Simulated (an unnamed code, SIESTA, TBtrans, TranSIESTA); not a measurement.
# Transport through Ag(111) with the stacking steps - -

A study of how the conductance of Ag(111) with the stacking steps - - changes with the level of theory. The current runs along the third cell vector; the first and last atoms are layers of the leads.

Calculated with SIESTA 5.4.2, TranSIESTA 5.4.2, TBtrans 5.4.2 and the unnamed code; PBE, numerical atomic orbitals (DZP), PseudoDojo norm-conserving files converted to PSML; other levels are named step by step, in the first sound run; inputs show where later runs differ.

### Step 1. The structure

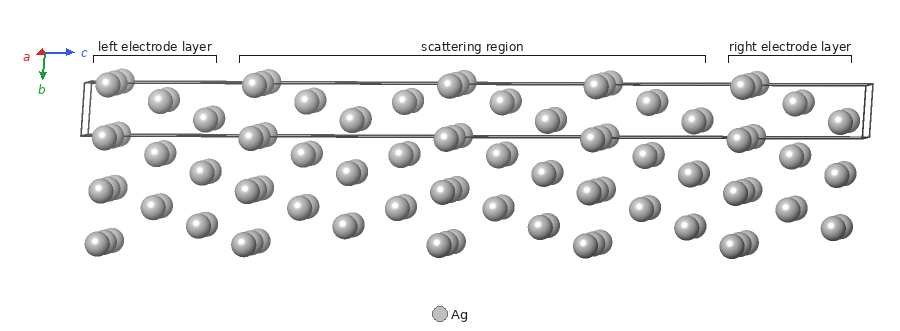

The starting structure, seen from the side, with the c axis across the page (silver light grey). 2×3×1 cells are drawn. Some periodic images of atoms are drawn too.

The cell holds 16 atoms: 16 Ag. Its edges and angles: a = 2.934 Å, b = 2.934 Å, c = 38.336 Å, α = 90.0°, β = 90.0°, γ = 60.0°. Regions: left electrode layer, 3 atoms (3 Ag); scattering region, 10 atoms (10 Ag); right electrode layer, 3 atoms (3 Ag). The structure's axis is c.

As a file:

```cif
data_structure
_symmetry_space_group_name_H-M 'P 1'
_symmetry_Int_Tables_number 1
_cell_length_a 2.9345
_cell_length_b 2.9345
_cell_length_c 38.3361
_cell_angle_alpha 90.000
_cell_angle_beta 90.000
_cell_angle_gamma 60.000
_cell_volume 285.89
loop_
_atom_site_label
_atom_site_type_symbol
_atom_site_fract_x
_atom_site_fract_y
_atom_site_fract_z
_atom_site_occupancy
Ag1 Ag 0.00000 0.00000 0.03125 1
Ag2 Ag 0.33333 0.33333 0.09375 1
Ag3 Ag 0.66667 0.66667 0.15625 1
Ag4 Ag 0.00000 0.00000 0.21875 1
Ag5 Ag 0.33333 0.33333 0.28125 1
Ag6 Ag 0.66667 0.66667 0.34375 1
Ag7 Ag 0.33333 0.33333 0.40625 1
Ag8 Ag 0.00000 0.00000 0.46875 1
Ag9 Ag 0.33333 0.33333 0.53125 1
Ag10 Ag 0.66667 0.66667 0.59375 1
Ag11 Ag 0.00000 0.00000 0.65625 1
Ag12 Ag 0.33333 0.33333 0.71875 1
Ag13 Ag 0.66667 0.66667 0.78125 1
Ag14 Ag 0.00000 0.00000 0.84375 1
Ag15 Ag 0.33333 0.33333 0.90625 1
Ag16 Ag 0.66667 0.66667 0.96875 1
```

### Step 2. One principal layer of the lead

The half-infinite leads enter through self-energies, which come from the Hamiltonian of one bulk principal layer. This run also gives the lead's Fermi level, to which the junction is matched.

Contents of ELEC.fdf:

```
SystemLabel ELEC
NumberOfAtoms 3
NumberOfSpecies 1
%block ChemicalSpeciesLabel
  1 47 Ag
%endblock ChemicalSpeciesLabel
LatticeConstant 1.0 Ang
%block LatticeVectors
  2.934493 0.000000 0.000000
  1.467247 2.541346 0.000000
  0.000000 0.000000 7.188011
%endblock LatticeVectors
AtomicCoordinatesFormat Ang
%block AtomicCoordinatesAndAtomicSpecies
  0.000000 0.000000 1.198002 1
  1.467247 0.847115 3.594005 1
  2.934493 1.694230 5.990009 1
%endblock AtomicCoordinatesAndAtomicSpecies
XC.Functional GGA
XC.Authors PBE
PAO.BasisSize DZP
PAO.EnergyShift 0.01 Ry
PAO.SplitNorm 0.15
Mesh.Cutoff 300 Ry
ElectronicTemperature 300 K
Spin non-polarized
MaxSCFIterations 200
SCF.MustConverge true
SCF.DM.Tolerance 0.0001
SCF.H.Tolerance 0.001 eV
SCF.Mixer.Method Pulay
SCF.Mixer.Weight 0.05
SCF.Mixer.History 10
WriteMullikenPop 1
%block kgrid.MonkhorstPack
  10 0 0 0.0
  0 10 0 0.0
  0 0 14 0.0
%endblock kgrid.MonkhorstPack
Diag.ParallelOverK true
TS.HS.Save true
TS.DE.Save true
```

Started as:

```console
$ OMP_NUM_THREADS=1 mpirun -n 4 siesta ELEC.fdf > dzp.lead.out
```

Output:

```text
[set-up: chosen lines alone; mixer, timer, moment and ruler lines and repeats of a warning are left out throughout]
                           *  WELCOME TO SIESTA  *
reinit: Reading from file ELEC.fdf
reinit: System Label: ELEC
Semicore shell(s) with  8 electrons included in the valence for Ag
%block PAO.Basis                 # Define Basis set
# WARNING: This information might be incomplete!
Ag                    5                    # Species label, number of l-shells
 n=4   0   1                         # n, l, Nzeta
   2.481
   1.000
 n=5   0   2                         # n, l, Nzeta
   6.899      5.057
   1.000      1.000
 n=4   1   1                         # n, l, Nzeta
   2.799
   1.000
 n=5   1   1                         # n, l, Nzeta
   6.899
   1.000
 n=4   2   2                         # n, l, Nzeta
   4.369      2.859
   1.000      1.000
%endblock PAO.Basis
siesta: System type = bulk
initatomlists: Number of atoms, orbitals, and projectors:      3    57    54
redata: Spin configuration                          = none
redata: Mesh Cutoff                                 =   300.0000 Ry
redata: Max. number of SCF Iter                     =      200
Total number of electrons:    57.000000
siesta: k-grid: Number of k-points = 760
Attempting to read DM from file... Failed...
InitMesh: MESH = 30 x 30 x 80 = 72000
InitMesh: Mesh cutoff (required, used) =   300.000   342.345 Ry
[...]
iscf     Eharris(eV)        E_KS(eV)     FreeEng(eV)     dDmax    Ef(eV) dHmax(eV)
   scf:    1   -12609.992095   -12638.371466   -12638.375308  1.349223 -0.303037 13.182233
   scf:    2   -12645.039118   -12641.787698   -12641.791225  0.179071 -0.604562 11.370322
   scf:    3   -12655.484517   -12651.381116   -12651.382944  0.856052 -1.965038  0.532763
   scf:    4   -12651.155062   -12651.314077   -12651.316139  0.082569 -2.120808  0.960460
   scf:    5   -12651.437263   -12651.393599   -12651.395409  0.107363 -2.164997  0.157018
   scf:    6   -12651.392949   -12651.394383   -12651.396178  0.011278 -2.122913  0.090804
   scf:    7   -12651.394932   -12651.394672   -12651.396470  0.001655 -2.125541  0.065088
   scf:    8   -12651.394975   -12651.394832   -12651.396634  0.001727 -2.126657  0.045880
   scf:    9   -12651.395044   -12651.394978   -12651.396785  0.002716 -2.131169  0.002835
mix: Pulay -- inversion failed, > SVD [rank/size] 3 / 8
   scf:   10   -12651.394978   -12651.394978   -12651.396786  0.000058 -2.131390  0.001565
   scf:   11   -12651.394978   -12651.394978   -12651.396786  0.000017 -2.131394  0.001403
   scf:   12   -12651.394978   -12651.394978   -12651.396786  0.000023 -2.131377  0.001294
   scf:   13   -12651.394978   -12651.394978   -12651.396786  0.000130 -2.131423  0.000028
   scf:   14   -12651.394978   -12651.394978   -12651.396786  0.000000 -2.131423  0.000027
SCF Convergence by DM+H criterion
max |DM_out - DM_in|         :     0.0000003098
max |H_out - H_in|      (eV) :     0.0000267198
SCF cycle converged after 14 iterations
[...]
siesta: E_KS(eV) =           -12651.3950
[...]
Max    0.001372    constrained
[...]
siesta: Final energy (eV):
siesta:  Band Struct. =   -1807.171453
siesta:       Kinetic =    4323.185322
siesta:       Hartree =    2980.725958
siesta:         Edftu =       0.000000
siesta:       Eso     =       0.000000
siesta:    Ext. field =       0.000000
siesta:         Exch. =   -1786.315010
siesta:         Corr. =    -103.403201
siesta:     Bulk bias =       0.000000
siesta:   Exch.-corr. =   -1889.718211
siesta:  Ion-electron =  -10510.199583
siesta:       Ion-ion =   -7555.388464
siesta:       Ekinion =       0.000000
siesta: D3 dispersion =       0.000000
siesta:         Total =  -12651.394978
siesta:         Fermi =      -2.131423
[...]
WARNING: BASIS_ENTHALPY and BASIS_HARRIS_ENTHALPY files are deprecated. They will be removed in future releases.
[...]
Mulliken Atomic Populations:
Atom #   charge [q] valence [e]  Species
     1     0.000044   18.999956  Ag
     2    -0.000089   19.000089  Ag
     3     0.000044   18.999956  Ag
--------------------
 Total     0.000000
[...]
Job completed
Job completed
```

Elapsed: 9.7 s, on 4 MPI ranks of Arm Neoverse V2, shared host; peak memory 0.65 GiB.

Numbers from this step:

```yaml
free_energy: -12651.3968 eV
fermi_energy: -2.131 eV
orbitals: 57
largest_coupling_past_the_next_principal_layer: 0 eV
```

SIESTA lists orbital radii in bohr. The longest on the lead's atoms, 6.90 bohr, is 3.65 Å, so two such orbitals overlap up to 7.30 Å; the nearest atoms of layers two apart are 9.73 Å apart. The projectors of the pseudopotentials let the Hamiltonian reach a little farther than the overlap.

The open system couples each principal layer to its neighbours alone. The stored Hamiltonian has no element past the next layer.

### Step 3. The junction at zero bias, case PBE, DZP

This step: PBE, numerical atomic orbitals (DZP), PseudoDojo norm-conserving files converted to PSML; open system by non-equilibrium Green functions (TranSIESTA 5.4.2).

The scattering region is made self-consistent with the leads attached; the density comes from a contour in the complex plane, and the charge is free to flow in or out.

Contents of DEV.fdf:

```
SystemLabel DEV
NumberOfAtoms 16
NumberOfSpecies 1
%block ChemicalSpeciesLabel
  1 47 Ag
%endblock ChemicalSpeciesLabel
LatticeConstant 1.0 Ang
%block LatticeVectors
  2.934493 0.000000 0.000000
  1.467247 2.541346 0.000000
  0.000000 0.000000 38.336058
%endblock LatticeVectors
AtomicCoordinatesFormat Ang
%block AtomicCoordinatesAndAtomicSpecies
  0.000000 0.000000 1.198002 1
  1.467247 0.847115 3.594005 1
  2.934493 1.694230 5.990009 1
  0.000000 0.000000 8.386013 1
  1.467247 0.847115 10.782016 1
  2.934493 1.694230 13.178020 1
  1.467247 0.847115 15.574024 1
  0.000000 0.000000 17.970027 1
  1.467247 0.847115 20.366031 1
  2.934493 1.694230 22.762034 1
  0.000000 0.000000 25.158038 1
  1.467247 0.847115 27.554042 1
  2.934493 1.694230 29.950045 1
  0.000000 0.000000 32.346049 1
  1.467247 0.847115 34.742052 1
  2.934493 1.694230 37.138056 1
%endblock AtomicCoordinatesAndAtomicSpecies
XC.Functional GGA
XC.Authors PBE
PAO.BasisSize DZP
PAO.EnergyShift 0.01 Ry
PAO.SplitNorm 0.15
Mesh.Cutoff 300 Ry
ElectronicTemperature 300 K
Spin non-polarized
MaxSCFIterations 200
SCF.MustConverge true
SCF.DM.Tolerance 0.002
SCF.H.Tolerance 0.03 eV
TS.SCF.DM.Tolerance 0.0001
TS.SCF.H.Tolerance 2.205e-04 Ry
SCF.Mixer.Method Pulay
SCF.Mixer.Weight 0.05
SCF.Mixer.History 10
WriteMullikenPop 1
%block kgrid.MonkhorstPack
  10 0 0 0.0
  0 10 0 0.0
  0 0 2 0.0
%endblock kgrid.MonkhorstPack
%block TS.Elecs
  Left
  Right
%endblock TS.Elecs
%block TS.Elec.Left
  HS ELEC.TSHS
  DM-init bulk
  chemical-potential Left
  semi-inf-direction -A3
  electrode-position 1
  bulk true
  Eta 0.0001 eV
  Out-of-core true
  tbt.Out-of-core false
%endblock TS.Elec.Left
%block TS.Elec.Right
  HS ELEC.TSHS
  DM-init bulk
  chemical-potential Right
  semi-inf-direction +A3
  electrode-position end -1
  bulk true
  Eta 0.0001 eV
  Out-of-core true
  tbt.Out-of-core false
%endblock TS.Elec.Right
%block TS.ChemPots
  Left
  Right
%endblock TS.ChemPots
%block TS.ChemPot.Left
  mu V/2
  contour.eq
    begin
      C-Left
      T-Left
    end
%endblock TS.ChemPot.Left
%block TS.Contour.C-Left
  part circle
  from -110.0 eV + V/2 to -10 kT + V/2
  points 40
  method g-legendre
%endblock TS.Contour.C-Left
%block TS.Contour.T-Left
  part tail
  from prev to inf
  points 10
  method g-fermi
%endblock TS.Contour.T-Left
%block TS.ChemPot.Right
  mu -V/2
  contour.eq
    begin
      C-Right
      T-Right
    end
%endblock TS.ChemPot.Right
%block TS.Contour.C-Right
  part circle
  from -110.0 eV - V/2 to -10 kT - V/2
  points 40
  method g-legendre
%endblock TS.Contour.C-Right
%block TS.Contour.T-Right
  part tail
  from prev to inf
  points 10
  method g-fermi
%endblock TS.Contour.T-Right
TS.Elecs.Neglect.Principal true
TS.Contours.Eq.Pole 2.5 eV
%block TS.Contours.nEq
  neq
%endblock TS.Contours.nEq
%block TS.Contour.nEq.neq
  part line
  from -|V|/2 - 5 kT to |V|/2 + 5 kT
  delta 0.02 eV
  method mid-rule
%endblock TS.Contour.nEq.neq
Diag.ParallelOverK true
SaveElectrostaticPotential true
DM.UseSaveDM true
SolutionMethod transiesta
TS.Voltage 0 eV
TS.SCF.dQ.Converge false
TS.Contours.nEq.Eta 0.005 eV
```

Started as:

```console
$ OMP_NUM_THREADS=1 mpirun -n 4 siesta DEV.fdf > dzp.scf0.out
```

Output:

```text
[set-up: chosen lines alone; mixer, timer, moment and ruler lines and repeats of a warning are left out throughout]
                           *  WELCOME TO SIESTA  *
reinit: Reading from file DEV.fdf
reinit: System Label: DEV
Semicore shell(s) with  8 electrons included in the valence for Ag
# WARNING: This information might be incomplete!
siesta: System type = bulk
initatomlists: Number of atoms, orbitals, and projectors:     16   304   288
redata: Spin configuration                          = none
redata: Mesh Cutoff                                 =   300.0000 Ry
redata: Max. number of SCF Iter                     =      200
Total number of electrons:   304.000000
siesta: k-grid: Number of k-points = 116
Electrode: Left has very few k-points in the semi-infinite direction, at least 20 is recommended.
ts: Voltage                                         =    0.0000 Volts
ts: Electronic temperature                          =  300.000000 K
ts: Solution method                                 =    BTD
ts:           >> Electrodes <<
ts: >> Left
ts:   Semi-infinite direction for electrode         = negative wrt. E3
ts:   Chemical shift                                =    0.000000 eV
ts:   Electronic temperature                        =  300.000000 K
ts:   Bulk H, S in electrode region                 =    T
ts: >> Right
ts:   Semi-infinite direction for electrode         = positive wrt. E3
ts:   Chemical shift                                =    0.000000 eV
ts:   Electronic temperature                        =  300.000000 K
ts:   Bulk H, S in electrode region                 =    T
ts:            >> Residual contour <<
ts:    Number of poles                              =   16
ts:          >> Equilibrium contour <<
 Left principal cell is perfect!
 Right principal cell is perfect!
Attempting to read DM, EDM from TSDE file... Failed...
Attempting to read DM from file... Failed...
transiesta: Initialization run using siesta
InitMesh: MESH = 30 x 30 x 400 = 360000
InitMesh: Mesh cutoff (required, used) =   300.000   300.890 Ry
[...]
iscf     Eharris(eV)        E_KS(eV)     FreeEng(eV)     dDmax    Ef(eV) dHmax(eV)
   scf:    1   -67251.794088   -67404.136850   -67404.159641  1.394989 -0.314959 16.420976
   scf:    2   -67375.114881   -67402.654594   -67402.674303  0.203765 -0.515252 94.806067
   scf:    3   -67392.087257   -67397.505714   -67397.525366  0.004029 -0.481419104.157897
   scf:    4   -67477.656895   -67454.325175   -67454.341179  0.420344 -1.662225 17.180895
   scf:    5   -67476.013355   -67471.426070   -67471.436073  0.473297 -3.058802 28.973210
   scf:    6   -67474.076389   -67472.896900   -67472.907215  0.021588 -3.095516 19.765886
   scf:    7   -67474.410308   -67474.045964   -67474.056656  0.016003 -3.099889  3.746132
   scf:    8   -67474.088703   -67474.085818   -67474.096627  0.001689 -3.103333  0.287001
   scf:    9   -67474.017630   -67474.062542   -67474.073263  0.001709 -3.097996  2.825429
   scf:   10   -67471.339770   -67473.257353   -67473.268657  0.027176 -3.233178 16.334950
   scf:   11   -67473.756376   -67473.518776   -67473.529933  0.011127 -3.240266 13.681392
   scf:   12   -67474.231737   -67474.081283   -67474.091960  0.021941 -3.238572  2.233545
   scf:   13   -67474.100242   -67474.093705   -67474.104326  0.001504 -3.247935  0.782801
   scf:   14   -67474.095471   -67474.095487   -67474.106080  0.002723 -3.250755  0.028240
   scf:   15   -67474.095482   -67474.095503   -67474.106090  0.001542 -3.256152  0.092491
   scf:   16   -67474.095559   -67474.095544   -67474.106122  0.000696 -3.257690  0.012104
SCF Convergence by DM+H criterion
max |DM_out - DM_in|         :     0.0006963731
max |H_out - H_in|      (eV) :     0.0121041182
SCF cycle converged after 16 iterations
[...]
*  WELCOME TO TRANSIESTA  *
[...]
transiesta: Initializing bulk DM in electrodes.
[...]
transiesta: Charge distribution, target =    304.00000
Total charge                  [Q]  :    303.99779
Device                        [D]  :    189.72654
Left                          [E1] :    56.72443
Left                 / device [C1] :     0.27339
Right                         [E2] :    56.72443
Right                / device [C2] :     0.27342
Other                         [O]  :      0.27557
Excess charge                [dQ]  : -2.21440E-03
ts-q:         D        E1        C1        E2        C2         dQ
ts-q:   189.682    56.724     0.226    56.724     0.241 -0.128E+00
[...]
iscf     Eharris(eV)        E_KS(eV)     FreeEng(eV)     dDmax    Ef(eV) dHmax(eV)
ts-scf:    1   -75796.631150   -75798.449565   -75798.449565  0.025679 -3.257690  2.437710
ts-q:   189.693    56.724     0.391    56.724     0.272  0.792E-01
ts-scf:    2   -75800.484181   -75800.166521   -75800.166521  0.088772 -3.257690 15.828034
ts-q:   189.784    56.724     0.344    56.724     0.329  0.182E+00
ts-scf:    3   -75803.103043   -75802.016779   -75802.016779  0.041257 -3.257690  5.973022
ts-q:   189.801    56.724     0.337    56.724     0.296  0.158E+00
ts-scf:    4   -75800.669333   -75801.415918   -75801.415918  0.017220 -3.257690  5.531677
ts-q:   189.727    56.724     0.274    56.724     0.277  0.331E-02
ts-scf:    5   -75798.259520   -75800.044249   -75800.044249  0.031201 -3.257690  0.399081
ts-q:   189.727    56.724     0.274    56.724     0.272 -0.256E-02
ts-scf:    6   -75799.868040   -75799.960065   -75799.960065  0.002454 -3.257690  0.149825
ts-q:   189.726    56.724     0.272    56.724     0.273 -0.389E-02
ts-scf:    7   -75799.934800   -75799.948303   -75799.948303  0.000859 -3.257690  0.042463
ts-q:   189.726    56.724     0.273    56.724     0.274 -0.246E-02
ts-scf:    8   -75800.029199   -75799.987967   -75799.987967  0.000563 -3.257690  0.011809
ts-q:   189.726    56.724     0.274    56.724     0.274 -0.255E-02
ts-scf:    9   -75800.012494   -75800.000281   -75800.000281  0.000175 -3.257690  0.022421
ts-q:   189.726    56.724     0.274    56.724     0.274 -0.210E-02
ts-scf:   10   -75800.030203   -75800.014999   -75800.014999  0.000168 -3.257690  0.009228
ts-q:   189.725    56.724     0.274    56.724     0.273 -0.310E-02
ts-scf:   11   -75799.991712   -75800.003936   -75800.003936  0.000485 -3.257690  0.068378
ts-q:   189.726    56.724     0.274    56.724     0.274 -0.257E-02
ts-scf:   12   -75800.021666   -75800.012538   -75800.012538  0.000422 -3.257690  0.018960
ts-q:   189.726    56.724     0.274    56.724     0.274 -0.235E-02
ts-scf:   13   -75800.017850   -75800.015075   -75800.015075  0.000112 -3.257690  0.001740
ts-q:   189.726    56.724     0.274    56.724     0.274 -0.235E-02
ts-scf:   14   -75800.013748   -75800.014413   -75800.014413  0.000017 -3.257690  0.001929
SCF Convergence by DM+H criterion
max |DM_out - DM_in|         :     0.0000165134
max |H_out - H_in|      (eV) :     0.0019294757
     Q(TS) - Q(dev)          :    -0.0023509473
SCF cycle converged after 14 iterations
[...]
siesta: E_KS(eV) =           -67474.0416
[...]
Max    0.082346    constrained
[...]
Max    0.046542    constrained
[...]
transiesta: Charge distribution, target =    304.00000
Total charge                  [Q]  :    303.99765
Device                        [D]  :    189.72560
Left                          [E1] :    56.72443
Left                 / device [C1] :     0.27372
Right                         [E2] :    56.72443
Right                / device [C2] :     0.27390
Other                         [O]  :      0.27557
Excess charge                [dQ]  : -2.35095E-03
[...]
siesta: Final energy (eV):
siesta:  Band Struct. =   -9975.541778
siesta:       Kinetic =   23057.385279
siesta:       Hartree =   15560.069759
siesta:         Edftu =       0.000000
siesta:       Eso     =       0.000000
siesta:    Ext. field =       0.000000
siesta:         Exch. =   -9527.085004
siesta:         Corr. =    -551.482894
siesta:     Bulk bias =       0.000000
siesta:   Exch.-corr. =  -10078.567898
siesta:  Ion-electron =  -55717.754493
siesta:       Ion-ion =  -40295.174294
siesta:       Ekinion =       0.000000
siesta: D3 dispersion =       0.000000
siesta:         Total =  -67474.041647
ts:         E-dN  =       0.000000
ts:     Band Stru =   -6231.246390
ts:       Kinetic =   14413.787572
ts:      Ion-elec =  -55400.129552
ts:         Total =  -75800.014413
siesta:         Fermi =      -3.257690
siesta: Atomic forces (eV/Ang):
siesta:      1   -0.000000   -0.000000   -0.000605
siesta:      2   -0.000000    0.000000   -0.001041
siesta:      3   -0.000002   -0.000000    0.077545
siesta:      4   -0.000000   -0.000001    0.046542
siesta:      5   -0.000001    0.000001    0.013733
siesta:      6   -0.000017   -0.000008    0.002755
siesta:      7   -0.000001    0.000000   -0.000075
siesta:      8    0.000018    0.000009   -0.002270
siesta:      9   -0.000001    0.000000   -0.013139
siesta:     10    0.000001    0.000002   -0.002627
siesta:     11   -0.000000   -0.000001   -0.000431
siesta:     12   -0.000001    0.000000   -0.001621
siesta:     13    0.000001    0.000001   -0.037074
siesta:     14    0.000003    0.000001   -0.082346
siesta:     15   -0.000001   -0.000000    0.000132
siesta:     16    0.000000    0.000001    0.000520
siesta: ----------------------------------------
siesta:    Tot   -0.000001    0.000006   -0.000004
[...]
WARNING: BASIS_ENTHALPY and BASIS_HARRIS_ENTHALPY files are deprecated. They will be removed in future releases.
[...]
Mulliken Atomic Populations:
Atom #   charge [q] valence [e]  Species
     1     0.000044   18.999956  Ag
     2    -0.000096   19.000096  Ag
     3     0.000977   18.999023  Ag
     4    -0.002550   19.002550  Ag
     5     0.007400   18.992600  Ag
     6    -0.012122   19.012122  Ag
     7     0.014642   18.985358  Ag
     8    -0.012132   19.012132  Ag
     9     0.007397   18.992603  Ag
    10    -0.002034   19.002034  Ag
    11     0.000065   18.999935  Ag
    12     0.000169   18.999831  Ag
    13    -0.000245   19.000245  Ag
    14     0.000874   18.999126  Ag
    15    -0.000083   19.000083  Ag
    16     0.000044   18.999956  Ag
--------------------
 Total     0.002351
[...]
Job completed
Job completed
```

Elapsed: 1.9 min, on 4 MPI ranks; peak memory 0.9 GiB.

Numbers from this step:

- orbitals: 304
- excess charge of the open region: -0.00235 e

The open region is not held to a fixed charge; it ends 0.0024 electron under neutrality, which is small.

[end of part 1 of 4]

[Logs are printed without paths, hosts, clocks, repeated set-up lines and the standing remarks that a program may print on its own settings, such as how far it seeks lower states.]

[Hosts, paths, dates, database ids (printed as entryN), source tags and the programs' standing remarks are cut or masked in the printed files.]

[The hand estimate by Mott's formula is printed only where it lies within 25 % of the full integral.]
